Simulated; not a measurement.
**Current across vacuum gaps: Li(100) / 3.5 Å vacuum / Li(100) and others**

Wanted: the decay constant and apparent barrier from a series of gaps about Li(100) / 3.5 Å vacuum / Li(100).

Calculated with an electronic-structure code; plane-wave DFT, LDA, PAW files; density and current solved under bias between two reservoirs (Landauer), atoms on ideal sites.

### 1. Starting point

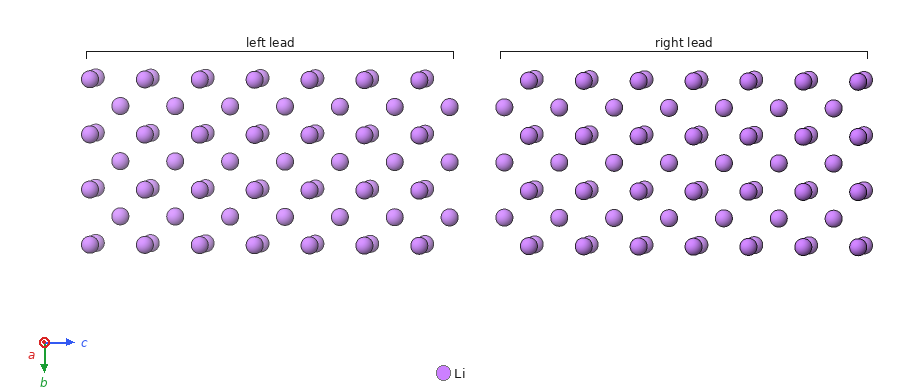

The starting structure, seen from the side, with the c axis across the page (lithium purple). 1×3×1 cells are drawn. Some periodic images of atoms are drawn too.

The cell holds 28 atoms: 28 Li. Cell: a = 3.510 Å, b = 3.510 Å, c = 63.130 Å, α = 90.0°, β = 90.0°, γ = 90.0°. It derives from Li. Regions: left lead, 14 atoms (14 Li); right lead, 14 atoms (14 Li). Vacuum lies along c.

### 2. Gap of 3.5 Å

The density is solved on a 6×6 mesh with one point along the slab's normal, since vacuum closes the cell; the transmission takes a finer 12×12 mesh, because tunnelling weighs small parts of the zone. The current is taken at 300 K, and the energy step of 0.036 eV resolves that Fermi function; the density is filled with the wider smearing of 0.1 eV, which the coarser mesh needs. The outer part of each lead acts as a reservoir.

Contents of input.yaml:

```yaml
crystal:
  lattice:
    - [3.51, 0.0, 0.0]
    - [0.0, 3.51, 0.0]
    - [0.0, 0.0, 63.13]
  atoms:
    - { symbol: Li, position: [0.0, 0.0, 0.1108823064] }
    - { symbol: Li, position: [0.5, 0.5, 0.1386820846] }
    - { symbol: Li, position: [0.0, 0.0, 0.1664818628] }
    - { symbol: Li, position: [0.5, 0.5, 0.1942816411] }
    - { symbol: Li, position: [0.0, 0.0, 0.2220814193] }
    - { symbol: Li, position: [0.5, 0.5, 0.2498811975] }
    - { symbol: Li, position: [0.0, 0.0, 0.2776809758] }
    - { symbol: Li, position: [0.5, 0.5, 0.305480754] }
    - { symbol: Li, position: [0.0, 0.0, 0.3332805322] }
    - { symbol: Li, position: [0.5, 0.5, 0.3610803105] }
    - { symbol: Li, position: [0.0, 0.0, 0.3888800887] }
    - { symbol: Li, position: [0.5, 0.5, 0.4166798669] }
    - { symbol: Li, position: [0.0, 0.0, 0.4444796452] }
    - { symbol: Li, position: [0.5, 0.5, 0.4722794234] }
    - { symbol: Li, position: [0.5, 0.5, 0.5277205766] }
    - { symbol: Li, position: [0.0, 0.0, 0.5555203548] }
    - { symbol: Li, position: [0.5, 0.5, 0.5833201331] }
    - { symbol: Li, position: [0.0, 0.0, 0.6111199113] }
    - { symbol: Li, position: [0.5, 0.5, 0.6389196895] }
    - { symbol: Li, position: [0.0, 0.0, 0.6667194678] }
    - { symbol: Li, position: [0.5, 0.5, 0.694519246] }
    - { symbol: Li, position: [0.0, 0.0, 0.7223190242] }
    - { symbol: Li, position: [0.5, 0.5, 0.7501188025] }
    - { symbol: Li, position: [0.0, 0.0, 0.7779185807] }
    - { symbol: Li, position: [0.5, 0.5, 0.8057183589] }
    - { symbol: Li, position: [0.0, 0.0, 0.8335181372] }
    - { symbol: Li, position: [0.5, 0.5, 0.8613179154] }
    - { symbol: Li, position: [0.0, 0.0, 0.8891176936] }
kpoints:
  mp_grid: { grid: [6, 6, 1] }
hamiltonian:
  xc: lda
scf:
  occupations: { method: fermi_dirac, width: 0.1 }
  max_iter: 80
output:
  current_voltage:
    leads: [[6, 8], [20, 22]]
    bias: [0.25, 0.5, 1.0]
    kmesh: [12, 12]
    de: 0.036
    electrode_ends: [13, 14]
  write_potential: true
  write_density: true
  volumetric_format: npy
  elf: true
```

On the command line:

```sh
dft run input.yaml --threads 8 --pin off --max-ram 14336MiB --backend cpu --events-out ev --progress --plain --runs-dir out
```

Output:

```text
Engine: dft, aarch64-unknown-linux-gnu
Pseudopotentials: kind: paw
Pseudopotential: Li, paw, valence charge 3, recommended cutoff 420 eV (normal), Li.paw
Functional definition: SPW92
  exchange = slater_x
  correlation = pw_c
Crystal: 28 atoms, lattice volume = 777.768 Å³
Basis set: ecut = 420 eV, 15175 PW (Γ)
Bands: 70, of which v1, the nominal top of the filled ones, is band 42 counted from 1 (41 counted from 0)
Symmetry: 16 space group operations
Space group: P4/mmm (ITA 123), of the structure as read, at distance tolerance 9.2e-5 Å
k-points: 10 of 36
Non-local potential: Li, projectors of the file, l = 0: 3, l = 1: 2, l = 2: 1
PAW form: soft (Blöchl's): semilocal exchange-correlation on the pseudo side does not see the compensation charge
PAW one-centre angular grid: Li, 110 points (default); XC on 64 Gauss nodes
Initial density: superposition of atomic densities (neutral atoms: chi_scale 0, normalization atom), corrected by the library's trained network
Initial wavefunctions: pseudopotential atomic-orbital guess
Functional: x = slater, c = lda
SCF iter   1: F=—  HF=-5644.708224 eV  |F-HF|=—  |Δ(HF+E_count)|=         —  Δρ=3.83e-3  dr2=9.80e-1  ethr=1.77e-3  ⟨swp⟩=13.9  Hψ=4936  notcnv=0  defer=47
preconditioner: auto → LDOS  [metal: Δε(μ)=0.010 eV  Ē_g=3.624 eV  σ=0.100 eV  W_gap=0.03  n_scr=80 (ndim 8)  ℏωp=7.0 eV  f_vac=0.164  D(μ)=14.18/eV (n_scr^D=64)  β→1.0]
SCF iter   2: F=—  HF=-5644.587162 eV  |F-HF|=—  |Δ(HF+E_count)|=   1.21e-1  Δρ=8.75e-4  dr2=3.01e-3  ethr=1.17e-3  ⟨swp⟩=3.3  Hψ=1136  notcnv=0  defer=64
SCF iter   3: F=—  HF=-5644.580243 eV  |F-HF|=—  |Δ(HF+E_count)|=   6.92e-3  Δρ=8.50e-5  dr2=2.46e-4  ethr=3.58e-6  ⟨swp⟩=2.1  Hψ=1095  notcnv=0  defer=64
SCF iter   4: F=—  HF=-5644.580256 eV  |F-HF|=—  |Δ(HF+E_count)|=   1.26e-5  Δρ=2.37e-5  dr2=1.32e-5  ethr=2.92e-7  ⟨swp⟩=1.2  Hψ=640  notcnv=0  defer=64
SCF iter   5: F=—  HF=-5644.580317 eV  |F-HF|=—  |Δ(HF+E_count)|=   6.09e-5  Δρ=3.36e-6  dr2=1.87e-7  ethr=1.57e-8  ⟨swp⟩=2.0  Hψ=751  notcnv=0  defer=64
SCF iter   6: F=-5644.580317 eV  HF=-5644.580317 eV  |F-HF|=7.97e-9  |Δ(HF+E_count)|=   1.94e-8  Δρ=9.18e-7  dr2=2.10e-8  ethr=1.19e-10  ⟨swp⟩=30.8  Hψ=3871  notcnv=0
SCF 1 converged in 6 iterations: F = -5644.580317 eV  dr2 = 2.10e-8
  greatest PAW one-centre occupation: 1.000 electrons in one spin orbital (limit 2), on the Li atom at site 26 (counted from 0), in its partial waves of l = 0
bias +0 V, iteration  1: dr2 8.61e-4 eV, mean Fermi level -0.0908 eV
bias +0 V, iteration  2: dr2 1.41e-5 eV, mean Fermi level -0.0896 eV
bias +0 V, iteration  3: dr2 1.49e-6 eV, mean Fermi level -0.0893 eV
bias +0 V, iteration  4: dr2 1.51e-7 eV, mean Fermi level -0.0892 eV
bias +0 V, iteration  5: dr2 5.15e-9 eV, mean Fermi level -0.0892 eV
bias +0.25 V, iteration  1: dr2 2.28e1 eV, mean Fermi level -0.0886 eV
bias +0.25 V, iteration  2: dr2 9.87e-3 eV, mean Fermi level -0.0918 eV
bias +0.25 V, iteration  3: dr2 5.12e-4 eV, mean Fermi level -0.0900 eV
bias +0.25 V, iteration  4: dr2 2.07e-6 eV, mean Fermi level -0.0901 eV
bias +0.25 V, iteration  5: dr2 2.61e-7 eV, mean Fermi level -0.0901 eV
bias +0.25 V, iteration  6: dr2 1.25e-8 eV, mean Fermi level -0.0901 eV
bias +0.5 V, iteration  1: dr2 9.98e-3 eV, mean Fermi level -0.0917 eV
bias +0.5 V, iteration  2: dr2 1.78e-4 eV, mean Fermi level -0.0916 eV
bias +0.5 V, iteration  3: dr2 1.90e-5 eV, mean Fermi level -0.0916 eV
bias +0.5 V, iteration  4: dr2 7.14e-7 eV, mean Fermi level -0.0916 eV
bias +0.5 V, iteration  5: dr2 1.73e-8 eV, mean Fermi level -0.0916 eV
bias +1 V, iteration  1: dr2 1.12e-1 eV, mean Fermi level -0.0970 eV
bias +1 V, iteration  2: dr2 1.16e-2 eV, mean Fermi level -0.0981 eV
bias +1 V, iteration  3: dr2 1.98e-3 eV, mean Fermi level -0.0984 eV
bias +1 V, iteration  4: dr2 9.68e-6 eV, mean Fermi level -0.0986 eV
bias +1 V, iteration  5: dr2 2.68e-6 eV, mean Fermi level -0.0986 eV
bias +1 V, iteration  6: dr2 1.36e-6 eV, mean Fermi level -0.0986 eV
bias +1 V, iteration  7: dr2 8.40e-8 eV, mean Fermi level -0.0986 eV
transmission: 82 of 784 steps passed
transmission: 166 of 784 steps passed
[...]
transmission: 784 of 784 steps passed
SCF converged after 6 iterations
Free energy (F): -5644.580317 eV
Harris-Foulkes:  -5644.580317 eV  (|F-HF|=7.97e-9)
Internal energy: -5644.116908 eV  (E = F + TS)
E sigma→0 (E₀):  -5644.348612 eV
Entropy (-TS):   -0.463409 eV (-16.550 meV/atom)
Fermi energy:    -0.089777 eV
--- Per-component energies (eV) ---
  E_band       = -2606.698524
  E_kinetic    = 583.626841
  E_local      = -21814.720092  (includes V_loc(G=0)·N_el)
  E_nonlocal   = -927.552597
  E_hartree    = 10110.264384
  E_xc         = -270.020094
  E_vxc        = -351.843188  (∫ρ·V_xc dr)
  E_paw        = -516.665906  (= ΣΔE_a)
  E_vpaw       = -316.727489  (= ΣTr[D̂ρ^β])
  E_aug_tail   = 0.000316  (compensation charges beyond the density's cutoff)
  E_ewald      = 7190.950241
  E_smearing   = -0.463409  (= −TS)
  E_closure    = 0.000000  (closes the sum)
  Σ components = -5644.580317   (vs F -5644.580317, Δ=0.00e0)
--- Band table (eV; the first three rows and the last of 10) ---
  k-point 0: bands = [... 38 lower, -2.1372, -1.9969, -1.6507, -1.4479, -1.1085, -0.8344, -0.5088, -0.1669, ... 24 higher]
  k-point 1: bands = [... 38 lower, -1.8843, -1.7502, -1.4000, -1.2059, -0.8625, -0.5992, -0.2708, 0.0583, ... 24 higher]
  k-point 2: bands = [... 38 lower, -1.1445, -1.0317, -0.6880, -0.5285, -0.2048, 0.0020, 0.2763, 0.5023, ... 24 higher]
  k-point 9: bands = [... 38 lower, 0.6492, 0.6492, 0.9784, 0.9784, 1.0198, 1.0198, 1.4307, 1.4307, ... 24 higher]
--- Current–voltage curve ---
  leads      : [6, 8] from 7.00 to 29.81 and [20, 22] from 33.32 to 56.13 Å, reservoirs outside 21.52 and 41.61
  electrodes : end at 29.81 and 33.32 Å
  density    : 122 bands, filled at a thermal energy of 1.000e-1 eV; current at 300 K
  bias (V)   current (A)   every other point   every other energy   edges, levels   drop (V)   electrons moved   misfit (meV)   iterations
        +0      0.0000e0            0.0000e0             0.0000e0        0.0000e0     +0.000            0.00e0           17.7   5
     +0.25     1.2953e-5           1.3057e-5            1.2955e-5      2.1655e-10     +0.153           2.96e-3           18.2   6
      +0.5     2.5398e-5           2.5390e-5            2.5396e-5       7.5254e-9     +0.312           5.50e-3           21.9   5
        +1     4.5406e-5           4.5948e-5            4.5405e-5       1.4046e-8     +0.658           9.00e-3           66.1   7
  At 0 V the conductance is 5.2226e-5 S, 4.2391e14 S/m².
```

Run time: 3.3 min. Hardware: 8 threads of Arm Neoverse V2, shared host; peak memory 4.8 GiB.

This step gave:

```
free energy                               : -5644.5803 eV
energy at zero smearing                   : -5644.3486 eV
Fermi energy                              : -0.08978 eV
conductance at 0 V                        : 4.24e14 S/m²
conductance at 0 V per cell               : 0.6741 G₀
current at 0.25 V                         : 1.30e-5 A
voltage drop at 0.25 V                    : 0.1529 V
current at 0.5 V                          : 2.54e-5 A
voltage drop at 0.5 V                     : 0.3124 V
current at 1 V                            : 4.54e-5 A
voltage drop at 1 V                       : 0.6584 V
cell area                                 : 12.32 Å²
I/V at the lowest positive bias, per cell : 0.6687 G₀
```

Cell area 12.320 Å². The current through one cell, I by bias:

```
bias (V)  current through one cell, I (μA)
   0.000                                 0
   0.250                              13.0
   0.500                              25.4
   1.000                              45.4
```

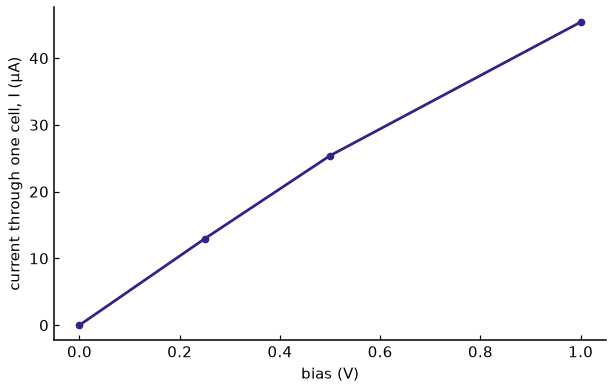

Current through one cell, I, plotted against bias.

Curves for up to five of the biases; the window between the two Fermi levels is ±V/2. The transmission per spin, zone mean by energy, zero at the mean Fermi level; read off at these points:

```
energy (eV)    0 V  0.25 V  0.5 V    1 V
      -0.60      -       -      -  0.444
      -0.40      -       -  0.503  0.515
      -0.20  0.589   0.578  0.594  0.568
       0.00  0.671   0.683  0.668  0.629
       0.04  0.689   0.692  0.681  0.615
       0.11  0.725   0.718  0.715  0.657
       0.20  0.749   0.743  0.712  0.647
       0.25  0.758   0.747  0.680  0.618
       0.29      -   0.700  0.727  0.607
       0.40      -       -  0.703  0.588
       0.43      -       -  0.683  0.634
       0.60      -       -      -  0.618
```

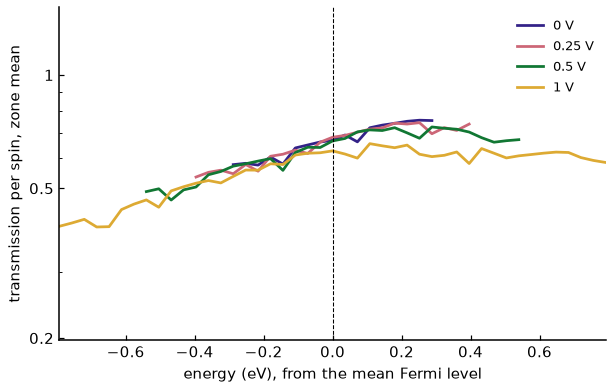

Transmission per spin, zone mean against energy.

Table of open channels of the leads at 0 V, zone mean by energy, zero at the Fermi level:

```
energy (eV)  channels left  channels right
     -0.288           1.03            1.03
     -0.252           1.03            1.03
     -0.216           1.03            1.03
     -0.180           1.12            1.12
     -0.144           1.17            1.17
     -0.108           1.17            1.17
     -0.072           1.17            1.17
     -0.036           1.17            1.17
      0.000           1.17            1.17
      0.036           1.23            1.23
      0.072           1.17            1.17
      0.108           1.23            1.23
      0.144           1.28            1.28
      0.180           1.28            1.28
      0.216           1.28            1.28
      0.252           1.34            1.34
      0.288           1.34            1.34
```

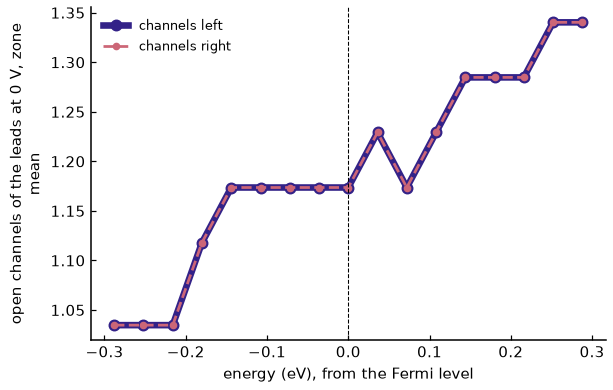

Open channels of the leads at 0 V, zone mean against energy.

The Hartree potential energy less that at 0 V, planar mean (0.25 V) oscillates, so the rows of the table below give means over windows of 5 Å about each position, cut where the curve ends. Its maxima inside the range that stand out by 2 % of the span (Å: eV): 6.4: 0.126, 20.9: 0.0800, 24.6: 0.0919, 28.1: 0.0826, 36.6: -0.0673, 40.6: -0.0701, 43.9: -0.0701. Its minima: 19.3: 0.0723, 22.4: 0.0705, 26.7: 0.0737, 34.9: -0.0862, 38.7: -0.0975, 42.0: -0.0828, 56.4: -0.127.

The Hartree potential energy less that at 0 V, planar mean by z; means over each step:

```
z (Å)  0.25 V (eV)  0.5 V (eV)  1 V (eV)
    5        0.106       0.212     0.424
   10        0.119       0.238     0.475
   15       0.0959       0.193     0.392
   20       0.0765       0.156     0.323
   25       0.0802       0.162     0.327
   30       0.0460      0.0936     0.199
   35      -0.0715      -0.136    -0.240
   40      -0.0820      -0.167    -0.350
   45      -0.0826      -0.170    -0.358
   50       -0.107      -0.217    -0.449
   55       -0.123      -0.249    -0.503
   60      -0.0715      -0.146    -0.295
```

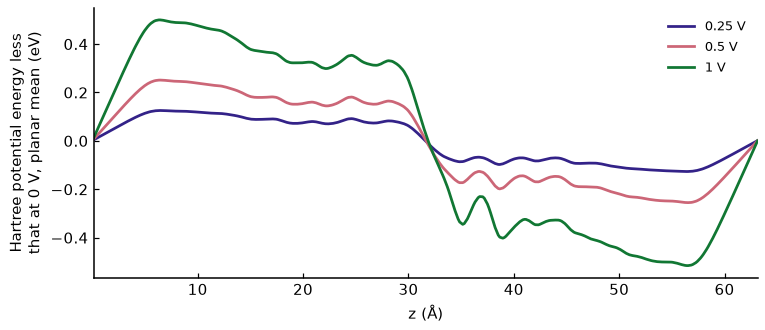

Hartree potential energy less that at 0 V, planar mean, plotted against z.

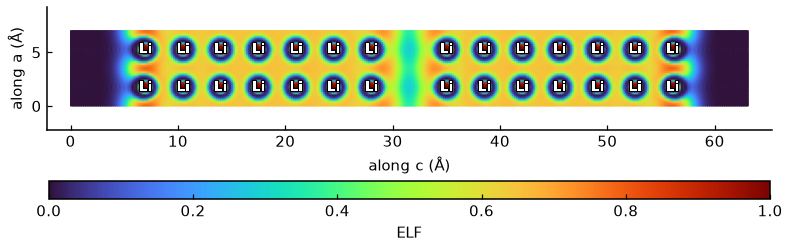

ELF in the ca plane at fractional y = 0.000, with atoms of Li within 0.2 Å of it. It is the smooth field of the valence electrons, not physical close to the nuclei. The map starts off the cell's origin, so that atoms lie inside it.

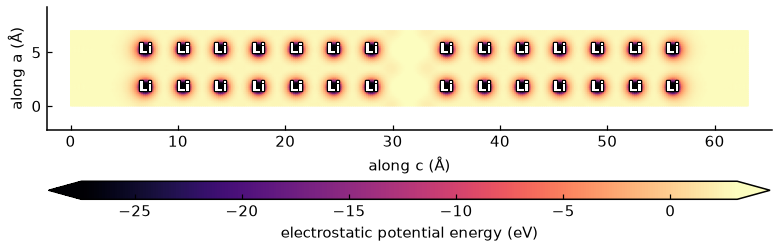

Electrostatic potential energy in the ca plane at fractional y = 0.000, with atoms of Li within 0.2 Å of it. With pseudopotentials it is smooth inside the atoms' cores, unlike the true potential. The map starts off the cell's origin, so that atoms lie inside it.

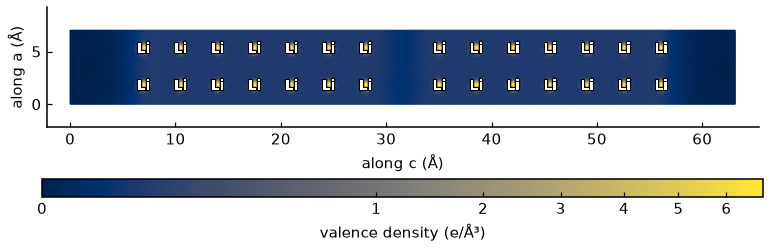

Valence density in the ca plane at fractional y = 0.000, with atoms of Li within 0.2 Å of it. It is the smooth field of the valence electrons, not physical close to the nuclei. The map starts off the cell's origin, so that atoms lie inside it. The colour scale is stretched toward low values.

I/V at 0.25 V is 0.6687 G0 per cell.

By hand: at 1 V the transmission averages 0.591 per spin between −V/2 and V/2, so I ≈ G0 T V = 7.748×10⁻⁵ S × 0.591 × 1 V = 4.6e-5 A, against 4.5e-5 A from the program's sum.

### 3. Gap of 4.5 Å, plane to plane

The gap changes to 4.5 Å.

The cell differs from the one that the last finished run ended in (c 63.130 → 64.130 Å).

Contents of input.yaml:

```yaml
crystal:
  lattice:
    - [3.51, 0.0, 0.0]
    - [0.0, 3.51, 0.0]
    - [0.0, 0.0, 64.13]
  atoms:
    - { symbol: Li, position: [0.0, 0.0, 0.1091532824] }
    - { symbol: Li, position: [0.5, 0.5, 0.1365195696] }
    - { symbol: Li, position: [0.0, 0.0, 0.1638858569] }
    - { symbol: Li, position: [0.5, 0.5, 0.1912521441] }
    - { symbol: Li, position: [0.0, 0.0, 0.2186184313] }
    - { symbol: Li, position: [0.5, 0.5, 0.2459847185] }
    - { symbol: Li, position: [0.0, 0.0, 0.2733510058] }
    - { symbol: Li, position: [0.5, 0.5, 0.300717293] }
    - { symbol: Li, position: [0.0, 0.0, 0.3280835802] }
    - { symbol: Li, position: [0.5, 0.5, 0.3554498675] }
    - { symbol: Li, position: [0.0, 0.0, 0.3828161547] }
    - { symbol: Li, position: [0.5, 0.5, 0.4101824419] }
    - { symbol: Li, position: [0.0, 0.0, 0.4375487291] }
    - { symbol: Li, position: [0.5, 0.5, 0.4649150164] }
    - { symbol: Li, position: [0.5, 0.5, 0.5350849836] }
    - { symbol: Li, position: [0.0, 0.0, 0.5624512709] }
    - { symbol: Li, position: [0.5, 0.5, 0.5898175581] }
    - { symbol: Li, position: [0.0, 0.0, 0.6171838453] }
    - { symbol: Li, position: [0.5, 0.5, 0.6445501325] }
    - { symbol: Li, position: [0.0, 0.0, 0.6719164198] }
    - { symbol: Li, position: [0.5, 0.5, 0.699282707] }
    - { symbol: Li, position: [0.0, 0.0, 0.7266489942] }
    - { symbol: Li, position: [0.5, 0.5, 0.7540152815] }
    - { symbol: Li, position: [0.0, 0.0, 0.7813815687] }
    - { symbol: Li, position: [0.5, 0.5, 0.8087478559] }
    - { symbol: Li, position: [0.0, 0.0, 0.8361141431] }
    - { symbol: Li, position: [0.5, 0.5, 0.8634804304] }
    - { symbol: Li, position: [0.0, 0.0, 0.8908467176] }
kpoints:
  mp_grid: { grid: [6, 6, 1] }
hamiltonian:
  xc: lda
scf:
  occupations: { method: fermi_dirac, width: 0.1 }
  max_iter: 80
output:
  current_voltage:
    leads: [[6, 8], [20, 22]]
    bias: [0.25, 0.5, 1.0]
    kmesh: [12, 12]
    de: 0.036
    electrode_ends: [13, 14]
  write_potential: true
  write_density: true
  volumetric_format: npy
```

Output:

```text
[...]
Crystal: 28 atoms, lattice volume = 790.088 Å³
Basis set: ecut = 420 eV, 15419 PW (Γ)
Bands: 70, of which v1, the nominal top of the filled ones, is band 42 counted from 1 (41 counted from 0)
Symmetry: 16 space group operations
[...]
k-points: 10 of 36
[...]
--- Current–voltage curve ---
[...]
electrodes : end at 29.82 and 34.31 Å
  density    : 124 bands, filled at a thermal energy of 1.000e-1 eV; current at 300 K
[...]
+0.5     1.4153e-5           1.3950e-5            1.4150e-5      7.6016e-10     +0.404           8.80e-3           20.3   5
        +1     2.6553e-5           2.6884e-5            2.6566e-5      1.9183e-10     +0.812           1.76e-2           30.6   6
  At 0 V the conductance is 2.8596e-5 S, 2.3211e14 S/m².
[key lines of the parts left out:]
SCF converged after 6 iterations
Free energy (F): -5644.438859 eV
Fermi energy:    -0.128468 eV
```

Run time: 3.3 min. Hardware: 8 threads; peak memory 4.6 GiB.

This step gave:

```yaml
free_energy: -5644.4389 eV
energy_at_zero_smearing: -5644.2057 eV
fermi_energy: -0.1285 eV
conductance_at_0_v: 2.32e14 S/m²
conductance_at_0_v_per_cell: 0.3691 G₀
current_at_0p25_v: 7.15e-6 A
voltage_drop_at_0p25_v: 0.2019 V
current_at_0p5_v: 1.42e-5 A
voltage_drop_at_0p5_v: 0.4036 V
current_at_1_v: 2.66e-5 A
voltage_drop_at_1_v: 0.8118 V
i_v_at_the_lowest_positive_bias_per_cell: 0.3691 G₀
```

Cell area 12.320 Å². Current through one cell, I against bias:

```
bias (V)  current through one cell, I (μA)
   0.000                                 0
   0.250                              7.15
   0.500                              14.2
   1.000                              26.6
```

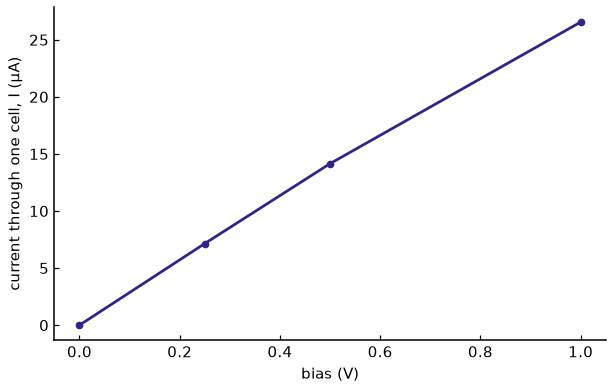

Current through one cell, I, plotted against bias.

I/V at 0.25 V is 0.3691 G0 per cell, against 0.6687 at 3.5 Å.

(Part 1 of 2 ends here.)

[Logs are printed without paths, hosts, clocks, repeated set-up lines and the standing remarks that a program may print on its own settings, such as how far it seeks lower states.]

[Hosts, paths, dates, database ids (printed as entryN), source tags and the programs' standing remarks are cut or masked in the printed files.]
